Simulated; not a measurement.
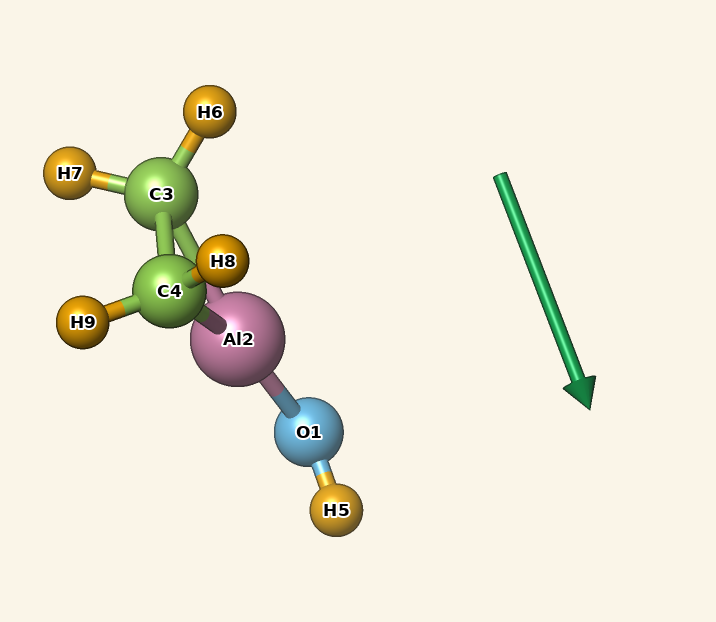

The arrow beside the molecule shows the direction of the dipole moment, from the negative to the positive end (its length means nothing). Computed geometry: PBE0-D4/def2-TZVP optimisation. No frequency run is at hand to confirm it as a minimum. Properties computed with RKS PBE0-D4/def2-TZVP.

How large is the dipole moment?

1.59 D; it points from the side of H6, H7 to the side of H5 (the outermost atoms at the two ends).

The PBE0-D4/def2-TZVP run behind this (9 atoms in its input) took 28 s of wall time on 2 threads of Arm Neoverse V1. The host was shared, so the time is rough. The program was a development build.
